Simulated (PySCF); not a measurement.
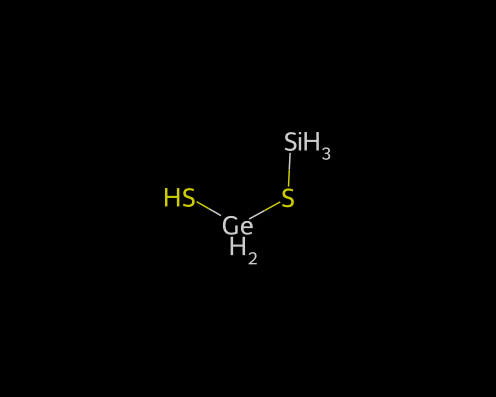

Source: calculation with PySCF.

2D structure.

Transcribe the drawing into SMILES.

[SiH3][S][GeH2][SH]

Give the formula, hydrogens included.

GeH6S2Si.

An optimisation with PBE0-D3(BJ)/def2-SVP gave a structure of which point group?

C1. Other conformers may differ.

Run time: the PBE0-D3(BJ)/def2-SVP geometry optimisation behind this (10 atoms in its input) took 96 s of wall time on one thread of Arm Neoverse V1, with a peak memory of 0.5 GiB. The host was shared with other jobs.
